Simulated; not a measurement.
# CCSD(T)/def2-SVP (core potential) run of CH3F2Y (SMILES [CH3][Y]([F])[F])

Aim: the vertical singlet–triplet gap of CH3F2Y at CCSD(T)/def2-SVP (core potential), from 2 runs. 

The results are computed with an electronic-structure code.

## 1. The molecule

The species is CH3F2Y (7 atoms), meant as a singlet with charge 0. As SMILES, `[CH3][Y]([F])[F]`. The shape is that of a PBE0-D4/def2-TZVP optimisation.

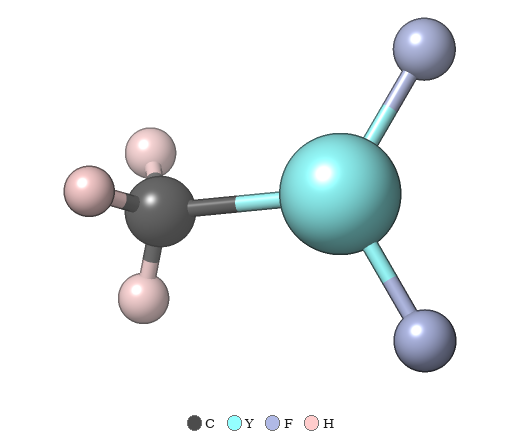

The structure, seen from a chosen angle (carbon dark grey, yttrium light teal, fluorine light blue, hydrogen pink).

## 2. A single-point energy at CCSD(T)/def2-SVP (core potential)

The input, input.yaml:

```yaml
crystal:
  periodic: [false, false, false]
  atoms:
    - symbol: C
      position_ang: [-0.388500, 0.975000, -0.242800]
    - symbol: Y
      position_ang: [0.638200, -1.121100, 0.034700]
    - symbol: F
      position_ang: [1.982200, -1.218300, 1.503800]
    - symbol: F
      position_ang: [-0.517500, -2.688400, -0.391800]
    - symbol: H
      position_ang: [-1.483500, 0.906700, -0.267600]
    - symbol: H
      position_ang: [-0.131700, 1.686600, 0.551600]
    - symbol: H
      position_ang: [-0.099200, 1.459500, -1.187800]
basis:
  gaussian: {orbitals: def2-SVP}
correlation: {method: ccsd_t, frozen_orbitals: {C: 1, F: 1, H: 0, "Y": 0}}
accuracy: high
scf: {omitted_lower_state_checks: [cluster_reference, increment]}
```

Command:

```console
dft run input.yaml --threads 1 --pin off --max-ram 2610MiB --events-out events.jsonl --progress --plain --runs-dir runs
```

What it wrote, shortened:

```text
Warning: RAYON_NUM_THREADS=1 ignored (pool sized by the plan → 1); use --threads N
Functional definition: HF
  name "HF"
[...]
1951 factors; integrals over basis functions are off by at most 1.4e-8 eV
[...]
mean field -7519.86906698 eV, -276.3500910614 hartree, gradient 4.2e-8 eV, S^2 0.000000; 0 other end points of the search recorded, 0 dependent functions left out
3 core orbitals not correlated: weight in the atoms' cores, before any rotation towards them, 1.000 or more for the frozen orbitals, at most 0.000 for the correlated occupied ones
reference -7519.86906698 eV, -276.3500910614 hartree; 16, 16 occupied and 69, 69 virtual orbitals, 1951 factors
second order -19.13081274 eV of doubles, -0.00000000 eV of singles
cycle   1  -19.15022034 eV  change   -1.9e-2 eV  update   1.3e-1
[...]
cycle  24  -19.72104716 eV  change   -1.5e-9 eV  update   1.7e-9
perturbative correction -0.43119804 eV, -0.0158462358 hartree
Total energy: -7540.02131218 eV, -277.0906724128 hartree
Checks for a lower state left out: cluster_reference, increment
```

Wall time 41 s (1 thread of Arm Neoverse V2, shared host); peak memory 0.59 GiB.

## 3. The triplet, same level

The input, molecule.yaml:

```yaml
crystal:
  periodic: [false, false, false]
  atoms:
    - {symbol: C, position_ang: [-0.388500, 0.975000, -0.242800]}
    - {symbol: Y, position_ang: [0.638200, -1.121100, 0.034700]}
    - {symbol: F, position_ang: [1.982200, -1.218300, 1.503800]}
    - {symbol: F, position_ang: [-0.517500, -2.688400, -0.391800]}
    - {symbol: H, position_ang: [-1.483500, 0.906700, -0.267600]}
    - {symbol: H, position_ang: [-0.131700, 1.686600, 0.551600]}
    - {symbol: H, position_ang: [-0.099200, 1.459500, -1.187800]}
basis:
  gaussian: {orbitals: def2-SVP}
magnetization: {spin_polarized: true, initial_magnetization: 2}
correlation: {method: ccsd_t, frozen_orbitals: {C: 1, F: 1, H: 0, "Y": 0}}
accuracy: high
scf: {omitted_lower_state_checks: [cluster_reference, increment]}
```

Command:

```console
dft run molecule.yaml --threads 1 --pin off --max-ram 2610MiB --events-out events.jsonl --progress --plain --runs-dir runs
```

What it wrote, shortened:

```text
Warning: RAYON_NUM_THREADS=1 ignored (pool sized by the plan → 1); use --threads N
[... 2 set-up lines as earlier in the session ...]
[...]
1951 factors; integrals over basis functions are off by at most 1.4e-8 eV
[...]
mean field -7516.97173439 eV, -276.2436160522 hartree, gradient 2.7e-8 eV, S^2 2.008290; 2 other end points of the search recorded, 0 dependent functions left out
3 core orbitals not correlated: weight in the atoms' cores, before any rotation towards them, 1.000 or more for the frozen orbitals, at most 0.000 for the correlated occupied ones
reference -7516.97173439 eV, -276.2436160522 hartree; 17, 15 occupied and 68, 70 virtual orbitals, 1951 factors
second order -18.46662141 eV of doubles, -0.00000000 eV of singles
cycle   1  -18.56105406 eV  change   -9.4e-2 eV  update   1.3e-1
[...]
cycle  31  -19.16936532 eV  change  -2.8e-10 eV  update   2.7e-9
perturbative correction -0.40842252 eV, -0.0150092509 hartree
Total energy: -7536.54952223 eV, -276.9630864851 hartree
Checks for a lower state left out: cluster_reference, increment
```

It took 2.9 min on 1 thread of Arm Neoverse V2, shared host; peak memory 1.4 GiB.

## 4. What came out

At CCSD(T)/def2-SVP (core potential), 3 core orbitals frozen:

| quantity | value |
| --- | --- |
| singlet: total energy | -277.09067 Eh |
| singlet: correlation energy (3 core orbitals frozen) | -740.6 mEh |
| singlet: (T) correction | -15.85 mEh |
| singlet: T1 diagnostic | 0.016 |
| triplet: total energy | -276.96309 Eh |
| triplet: correlation energy (3 core orbitals frozen) | -719.5 mEh |
| triplet: (T) correction | -15.01 mEh |
| triplet: ⟨S²⟩ of the reference determinant | 2.008 |
| triplet: T1 diagnostic | 0.019 |
| vertical energy of the triplet above the singlet | 3.472 eV |

At this shape the triplet lies 3.47 eV (80 kcal/mol) above the singlet. The triples (singlet) make up 2.1 % of the correlation energy. The triples (triplet) make up 2.1 % of the correlation energy.
